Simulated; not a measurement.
# Ag/LiH/TiAl, plane by plane

A film of LiH between Ag and TiAl, with empty space beyond the electrodes. The atoms were relaxed with PBE.

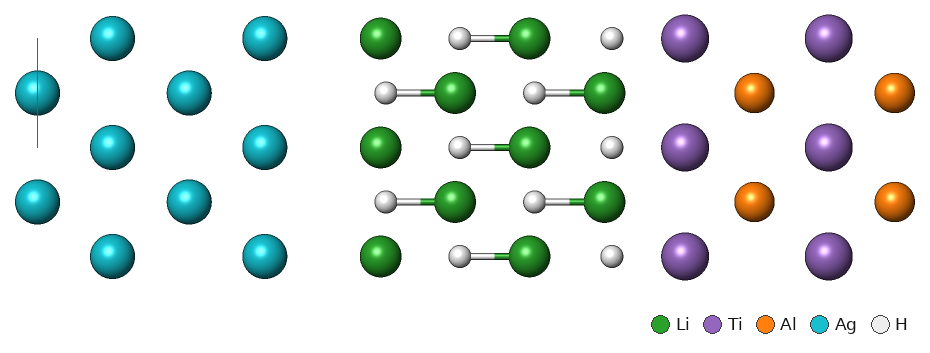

LiH has the rock-salt structure here. Left to right the picture shows four planes of Ag, four planes that hold Li and H, and four planes of TiAl. From its first to its last plane the LiH film measures 6.06 Å. Next to it the electrodes' nearest planes stand 3.19 Å away on the left and 2.07 Å on the right. The film's planes are no longer flat: the atoms of one plane differ in height by up to 0.20 Å. To share one net in the plane, the materials are stretched (+) or compressed (−) along the interface: LiH by +3.5 % and TiAl by +4.0 %.

| plane | atoms | distance to the next (Å) |
| --- | --- | --- |
| 1 | 1 Ag | 2.02 |
| 2 | 1 Ag | 2.07 |
| 3 | 1 Ag | 2.03 |
| 4 | 1 Ag | 3.19 |
| 5 | 1 H and 1 Li | 2.00 |
| 6 | 1 H and 1 Li | 2.01 |
| 7 | 1 H and 1 Li | 2.05 |
| 8 | 1 H and 1 Li | 2.07 |
| 9 | 1 Ti | 1.87 |
| 10 | 1 Al | 2.00 |
| 11 | 1 Ti | 1.78 |
| 12 | 1 Al |  |

Cost of the run (relaxation of atoms, PBE, Li2TiAlAg2H2, 16 atoms, k-mesh 8×8×1, cutoff 420 eV): 33 s of wall time on 4 threads of Arm Neoverse V2, shared host.
